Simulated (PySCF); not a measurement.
**1,4-dimethylimidazole (C5H8N2): runs on many settings**

Aim: see how 1,4-dimethylimidazole (C5H8N2) (`Cc1cn(C)cn1`) answers to the choice of functional, basis, grid and SCF options.

Computed with PySCF 2.14.0, with density-fitted response routines of our own, on a single molecule, in the gas phase or a continuum. Atoms are numbered from 0 throughout.

## Step 1: The molecule as given

15 atoms, charge 0, multiplicity 1; geometry from: GFN2-xTB.

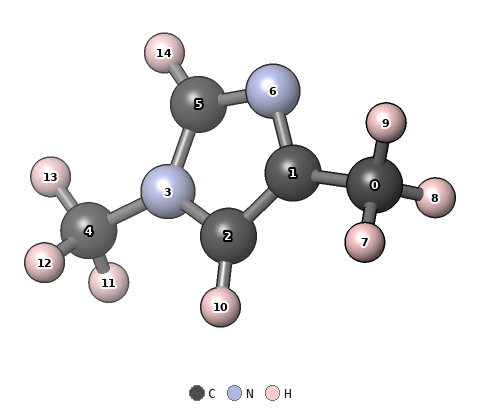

As it starts; carbon dark grey, nitrogen light blue, hydrogen pink, atoms numbered.

## Step 2: Nuclear shieldings: PBE0/pcSseg-1 in chloroform

What the job is given:

```
{"job": {"kind": "nmr", "xc": "PBE0", "basis": "pcSseg-1", "solvent": "chloroform", "pop": false}, "charge": 0, "multiplicity": 1}
C      2.596186    -0.222267    -0.235800
C      1.163885     0.083508     0.026874
C      0.047123    -0.581710    -0.401467
N     -1.028475     0.100346     0.102760
C     -2.410152    -0.231798    -0.089711
C     -0.517097     1.137349     0.803298
N      0.785974     1.156258     0.778629
H      2.722581    -1.276099    -0.472098
H      2.963491     0.369497    -1.074251
H      3.189507     0.030618     0.639016
H     -0.071626    -1.459889    -1.003011
H     -2.690236    -0.122769    -1.140759
H     -2.601162    -1.263005     0.215513
H     -3.025823     0.435370     0.511793
H     -1.128590     1.852582     1.317303
```

With the program's defaults for keys left out, this is: GIAO PBE0/pcSseg-1 NMR shielding, non-relativistic, IEF-PCM chloroform.

The run is started by

```
> OMP_NUM_THREADS=1 python probes_run.py task.json out
```

One launch serves the whole session: the jobs run in the order shown.

What it wrote:

```text
coarse grid: 12520 points
cycle   1  E = -304.3788709090  dE =  1.250e+00  |g| = 4.191e-01  |ddm| = 3.512e+00
cycle   2  E = -304.3364231270  dE =  4.245e-02  |g| = 6.231e-01  |ddm| = 9.532e-01
cycle   3  E = -304.4220600952  dE = -8.564e-02  |g| = 1.034e-01  |ddm| = 5.519e-01
cycle   4  E = -304.4242940272  dE = -2.234e-03  |g| = 3.035e-02  |ddm| = 9.348e-02
cycle   5  E = -304.4244894943  dE = -1.955e-04  |g| = 9.661e-03  |ddm| = 3.129e-02
cycle   6  E = -304.4245093337  dE = -1.984e-05  |g| = 2.764e-03  |ddm| = 8.838e-03
cycle   7  E = -304.4245110303  dE = -1.697e-06  |g| = 3.867e-04  |ddm| = 2.141e-03
final grid: 121000 points
cycle   8  E = -304.4629721218  dE = -3.720e-05  |g| = 7.132e-03  |ddm| = 3.055e-02
cycle   9  E = -304.4629725096  dE = -3.877e-07  |g| = 7.217e-03  |ddm| = 1.264e-02
cycle  10  E = -304.4629848967  dE = -1.239e-05  |g| = 8.857e-04  |ddm| = 5.987e-03
cycle  11  E = -304.4629850582  dE = -1.615e-07  |g| = 1.849e-04  |ddm| = 7.143e-04
cycle  12  E = -304.4629850636  dE = -5.337e-09  |g| = 9.095e-05  |ddm| = 1.958e-04
cycle  13  E = -304.4629850653  dE = -1.697e-09  |g| = 1.866e-05  |ddm| = 7.326e-05
cycle  14  E = -304.4629850653  dE = -6.628e-11  |g| = 6.498e-06  |ddm| = 1.693e-05
converged SCF energy = -304.4629850653

GIAO shielding tensors (ppm)
atom      isotropic    diamagn.    paramagn.     s11        s22        s33       span
  0 C      170.935     245.227     -74.292    159.307    163.024    190.474     31.167
  1 C       42.153     262.682    -220.529    -31.069     33.991    123.537    154.606
  2 C       65.316     255.007    -189.692    -10.180     75.907    130.221    140.401
  3 N       76.955     334.320    -257.365    -35.599     96.053    170.411    206.010
  4 C      153.265     242.912     -89.647    132.903    137.860    189.032     56.129
  5 C       46.102     253.701    -207.599    -20.978     56.915    102.369    123.347
  6 N      -25.786     335.361    -361.147   -206.033    -93.416    222.092    428.125
  7 H       29.419      28.904       0.515     24.421     28.733     35.102     10.681
  8 H       29.203      27.880       1.324     25.416     26.511     35.683     10.267
  9 H       29.281      28.004       1.277     24.596     28.046     35.202     10.606
 10 H       24.775      34.697      -9.922     21.820     24.834     27.673      5.853
 11 H       27.857      28.005      -0.148     23.316     25.645     34.611     11.294
 12 H       27.838      28.150      -0.311     23.022     26.125     34.369     11.346
 13 H       27.877      27.895      -0.018     23.134     27.147     33.349     10.216
 14 H       24.526      31.822      -7.296     20.845     25.548     27.186      6.341
```

Wall time 14 s (1 thread of Arm Neoverse V2, shared host); peak memory 0.85 GiB.

Shifts follow as δ = σ(reference) − σ, with reference shieldings (ppm) from runs at the same level and on the same kind of geometry: ¹H TMS 31.70, ¹³C TMS 187.6, ¹⁵N NH3 269.8. The references are single molecules in the same continuum, so shifts against H2O, NH3, PH3, H3PO4 or CFCl3 are not on the usual liquid scales and can be off by tens of ppm. Atoms listed in one row are averaged.

```
        atoms                                              environment  σ (ppm)  δ (ppm)
           C1      substituted aromatic carbon next to a ring nitrogen     42.2    145.4
           C5                 aromatic CH between two ring heteroatoms     46.1    141.5
           C2                      aromatic CH next to a ring nitrogen     65.3    122.3
           C4                                methyl carbon bonded to N    153.3     34.3
           C0                        methyl carbon on an aromatic ring    170.9     16.7
          H14  hydrogen on an aromatic CH between two ring heteroatoms    24.53     7.17
          H10       hydrogen on an aromatic CH next to a ring nitrogen    24.78     6.92
H11, H12, H13                  hydrogen on a methyl carbon bonded to N    27.86     3.84
   H7, H8, H9          hydrogen on a methyl carbon on an aromatic ring    29.30     2.40
           N6                       pyridine-type nitrogen of an azole    -25.8    295.6
           N3                               pyrrole-type ring nitrogen     77.0    192.9
```

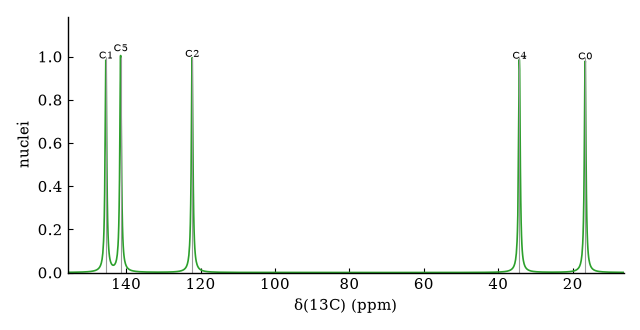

¹³C lines at the computed shifts, without couplings. Lines are broadened to a width of 0.52 ppm (Lorentzian).

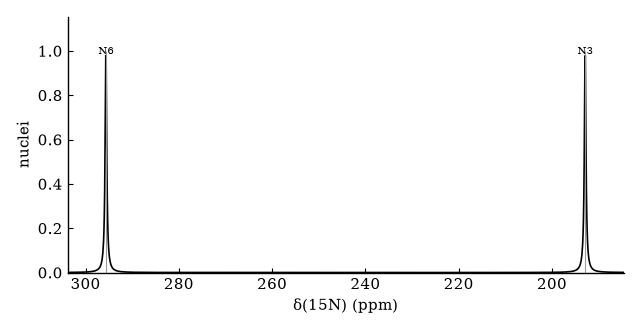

¹⁵N lines at the computed shifts, without couplings. Lines are broadened to a width of 0.41 ppm (Lorentzian).

Ring of atoms C1, C2, N3, C5, N6: NICS(0) -12.2, NICS(1) -10.7, NICS(1)zz -28.6 ppm (means of both faces).

## Step 3: Indirect couplings: PBE0/IGLO-II

Same as in step 2 but for these lines:

```diff
@@ -1,2 +1,2 @@
-{"job": {"kind": "nmr", "xc": "PBE0", "basis": "pcSseg-1", "solvent": "chloroform", "pop": false}, "charge": 0, "multiplicity": 1}
+{"job": {"kind": "j", "xc": "PBE0", "basis": "IGLO-II", "scf": {"guess": "huckel", "conv": 1e-07}}, "charge": 0, "multiplicity": 1}
 C      2.596186    -0.222267    -0.235800
```

Level: PBE0/IGLO-II indirect spin-spin coupling, non-relativistic, gas phase.

What it wrote:

```text
final grid: 121000 points
cycle   1  E = -299.8461812495  dE =  1.477e+00  |g| = 3.973e+00  |ddm| = 4.117e+00
cycle   2  E = -284.5815928510  dE =  1.526e+01  |g| = 8.197e+00  |ddm| = 3.230e+01
cycle   3  E = -303.7248770416  dE = -1.914e+01  |g| = 2.007e+00  |ddm| = 3.207e+01
cycle   4  E = -304.0082445878  dE = -2.834e-01  |g| = 1.510e+00  |ddm| = 1.924e+00
cycle   5  E = -304.5455539355  dE = -5.373e-01  |g| = 2.473e-01  |ddm| = 1.074e+00
cycle   6  E = -304.5505825558  dE = -5.029e-03  |g| = 2.164e-01  |ddm| = 3.591e-01
cycle   7  E = -304.5610823134  dE = -1.050e-02  |g| = 4.073e-02  |ddm| = 1.782e-01
cycle   8  E = -304.5613795626  dE = -2.972e-04  |g| = 2.108e-02  |ddm| = 4.683e-02
cycle   9  E = -304.5614825429  dE = -1.030e-04  |g| = 3.768e-03  |ddm| = 1.886e-02
cycle  10  E = -304.5614860262  dE = -3.483e-06  |g| = 1.030e-03  |ddm| = 4.611e-03
cycle  11  E = -304.5614862401  dE = -2.139e-07  |g| = 3.680e-04  |ddm| = 9.670e-04
cycle  12  E = -304.5614862694  dE = -2.927e-08  |g| = 5.315e-05  |ddm| = 2.512e-04
converged SCF energy = -304.5614862694

Indirect spin-spin couplings (Hz)
  i      j    bonds     total        FC       PSO       DSO        SD
  0 C    1 C    1     55.166    55.860    -0.947     0.253         -
  0 C    2 C    2     10.235    10.496    -0.242    -0.018         -
  0 C    3 N    3     -0.693    -0.737     0.019     0.032    -0.006
  0 C    5 C    3      6.533     6.555     0.076    -0.099         -
  0 C    6 N    2     -8.785    -8.969     0.205     0.004    -0.024
  0 C    7 H    1    114.854   113.129     1.034     0.691         -
  0 C    8 H    1    117.203   115.520     0.995     0.688         -
  0 C    9 H    1    120.872   119.318     0.861     0.692         -
  0 C   10 H    3      0.718     0.783     0.046    -0.110         -
  0 C   11 H    5     -0.176    -0.155     0.183    -0.205         -
  0 C   13 H    5      0.367     0.393     0.247    -0.274         -
  1 C    2 C    1     72.741    79.541    -7.118     0.317         -
  1 C    3 N    2     -7.220    -6.786    -0.037    -0.018    -0.379
  1 C    4 C    3      3.513     3.539     0.070    -0.096         -
  1 C    5 C    2     -2.205    -2.226     0.011     0.010         -
  1 C    6 N    1      2.617    -1.212     4.353    -0.115    -0.410
  1 C    7 H    2     -5.600    -5.458    -0.149     0.007         -
  1 C    8 H    2     -8.804    -8.835     0.015     0.016         -
  1 C    9 H    2     -8.957    -8.906    -0.065     0.014         -
  1 C   10 H    2      6.585     7.724    -0.783    -0.356         -
  1 C   11 H    4     -0.158    -0.099     0.220    -0.280         -
  1 C   12 H    4     -0.174    -0.119     0.222    -0.276         -
  1 C   14 H    3     11.097    11.306     0.427    -0.636         -
  2 C    3 N    1    -16.492   -19.350     3.056    -0.131    -0.067
  2 C    4 C    2      2.860     3.151    -0.247    -0.044         -
  2 C    5 C    2     10.133    10.131     0.001     0.000         -
  2 C    6 N    2      2.150     1.456     0.314     0.009     0.371
  2 C    7 H    3      3.326     3.539    -0.329     0.117         -
  2 C    8 H    3      2.676     2.758     0.101    -0.183         -
  2 C    9 H    3      6.441     6.466     0.353    -0.378         -
  2 C   10 H    1    169.763   168.644    -0.019     1.138         -
  2 C   11 H    3      0.553     0.664    -0.038    -0.073         -
  2 C   12 H    3      1.209     1.324    -0.100    -0.015         -
  2 C   13 H    3      6.706     6.829     0.399    -0.522         -
  2 C   14 H    3      2.577     2.796     0.443    -0.662         -
  3 N    4 C    1    -12.243   -11.532     0.006    -0.110    -0.607
  3 N    5 C    1    -11.706   -14.960     3.782    -0.137    -0.391
  3 N    6 N    2     -1.604    -1.175    -0.616    -0.003     0.190
  3 N    9 H    4     -0.155    -0.240    -0.067     0.128     0.023
  3 N   10 H    2     -4.267    -4.727     0.369     0.092    -0.000
  3 N   11 H    2      1.475     1.576    -0.110     0.009    -0.001
  3 N   12 H    2      1.464     1.575    -0.112     0.008    -0.008
  3 N   13 H    2      1.489     1.617    -0.111     0.002    -0.020
  3 N   14 H    2     -8.077    -8.643     0.466     0.110    -0.010
  4 C    5 C    2      2.451     2.741    -0.245    -0.046         -
  4 C    6 N    3      0.676     0.566     0.091     0.047    -0.028
  4 C    8 H    5     -0.218    -0.194     0.211    -0.236         -
  4 C   10 H    3      1.771     1.805     0.009    -0.043         -
  4 C   11 H    1    127.291   126.137     0.414     0.740         -
  4 C   12 H    1    127.157   126.005     0.411     0.742         -
  4 C   13 H    1    124.176   123.002     0.423     0.751         -
  4 C   14 H    3      1.405     1.442     0.042    -0.080         -
  5 C    6 N    1      0.128    -4.230     5.358    -0.103    -0.897
  5 C    7 H    4      0.281     0.375     0.293    -0.387         -
  5 C    8 H    4     -1.244    -1.194     0.270    -0.320         -
  5 C    9 H    4     -0.624    -0.616     0.307    -0.315         -
  5 C   10 H    3      6.489     6.611     0.522    -0.644         -
  5 C   11 H    3      2.101     2.205     0.232    -0.335         -
  5 C   12 H    3      3.209     3.308     0.289    -0.389         -
  5 C   13 H    3      4.165     4.328    -0.313     0.150         -
  5 C   14 H    1    188.545   187.669    -0.331     1.208         -
  6 N    7 H    3     -4.627    -4.761    -0.035     0.173    -0.005
  6 N    8 H    3     -0.284    -0.373     0.061     0.043    -0.016
  6 N    9 H    3     -1.751    -1.902     0.213    -0.060    -0.003
  6 N   10 H    3     -0.702    -0.934    -0.069     0.260     0.041
  6 N   13 H    4      0.174     0.037    -0.018     0.137     0.019
  6 N   14 H    2    -10.746   -11.513     0.619     0.179    -0.031
  7 H    8 H    2    -14.786   -14.754     2.565    -2.597         -
  7 H    9 H    2    -13.342   -13.276     2.617    -2.682         -
  7 H   10 H    4     -0.485    -0.482    -0.761     0.757         -
  7 H   14 H    5      0.259     0.406     1.392    -1.538         -
  8 H    9 H    2    -16.295   -16.263     2.495    -2.527         -
  8 H   10 H    4     -2.217    -2.095     0.630    -0.751         -
  8 H   11 H    6      0.382     0.457     0.470    -0.545         -
  8 H   12 H    6      0.372     0.460     0.788    -0.875         -
  8 H   14 H    5      0.193     0.319     1.160    -1.285         -
  9 H   10 H    4     -1.024    -0.882     1.378    -1.520         -
 10 H   11 H    4     -0.300    -0.235    -0.285     0.220         -
 10 H   12 H    4     -0.235    -0.205    -0.589     0.559         -
 10 H   13 H    4     -0.307    -0.149     1.677    -1.835         -
 10 H   14 H    4      1.270     1.490     2.207    -2.426         -
 11 H   12 H    2    -12.916   -12.825     2.407    -2.498         -
 11 H   13 H    2    -14.097   -13.978     2.404    -2.524         -
 11 H   14 H    4     -0.850    -0.701     0.993    -1.142         -
 12 H   13 H    2    -14.400   -14.273     2.395    -2.522         -
 12 H   14 H    4     -0.801    -0.648     1.208    -1.362         -
```

It took 33 s on 1 thread of Arm Neoverse V2, shared host; peak memory 0.86 GiB.

A choice of the couplings up to four bonds, sorted by the number of bonds, with means over like pairs; isotopes 13C, 1H, 15N:

```
   pair  bonds  J (Hz)  Fermi contact (Hz)  dihedral (°)
 C5–H14      1   188.5               187.7             –
 C2–H10      1   169.8               168.6             –
 C4–H11      1   126.2               125.0             –
  C0–H7      1   117.6               116.0             –
  C1–C2      1    72.7                79.5             –
  C0–C1      1    55.2                55.9             –
  C2–N3      1   -16.5               -19.4             –
  N3–C4      1   -12.2               -11.5             –
  N3–C5      1   -11.7               -15.0             –
  H7–H8      2   -14.8               -14.8             –
H11–H12      2   -13.8               -13.7             –
 N6–H14      2   -10.7               -11.5             –
  C0–C2      2    10.2                10.5             –
  C2–C5      2    10.1                10.1             –
  C0–N6      2    -8.8                -9.0             –
 N3–H14      2    -8.1                -8.6             –
  C1–H7      2    -7.8                -7.7             –
  C1–N3      2    -7.2                -6.8             –
 C1–H14      3    11.1                11.3           180
  C0–C5      3     6.5                 6.6           180
 C5–H10      3     6.5                 6.6           180
  C2–H7      3     4.1                 4.3             –
  C1–C4      3     3.5                 3.5           180
 C5–H11      3     3.2                 3.3             –
 C2–H11      3     2.8                 2.9             –
 C2–H14      3     2.6                 2.8          -180
  N6–H7      3    -2.2                -2.3             –
H10–H14      4     1.3                 1.5             –
 H7–H10      4    -1.2                -1.2             –
```

Means hide unlike values in this fixed geometry: C2–H11 from 0.6 to 6.7 Hz; N6–H7 from -4.6 to -0.3 Hz. They hold only if the pairs exchange fast.

The spin-dipole term was solved for some atoms only; pairs without it lack that part.

Quadrupole couplings from the field gradients of the same density:

```
atom  isotope  eQq/h (MHz)     η
  N6      14N       -4.272  0.03
  N3      14N       -2.993  0.30
```

Shifts (PBE0/pcSseg-1, unscaled) and these couplings together give the proton spectrum at 300 MHz below.

¹H NMR δ 7.17 (d, J = 1.3 Hz, 1H), 6.92 (quint, J = 1.2 Hz, 1H), 3.84 (s, 3H), 2.40 (d, J = 1.2 Hz, 3H).

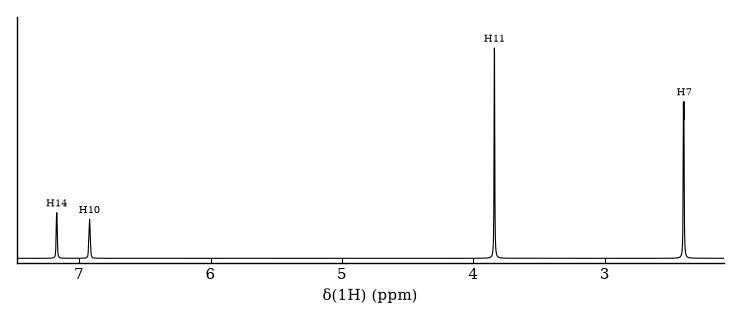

Simulated proton spectrum at 300 MHz, by exact diagonalisation of each spin system; lines 1.2 Hz wide, exchangeable protons uncoupled.

(Part 1 of 2 ends here.)
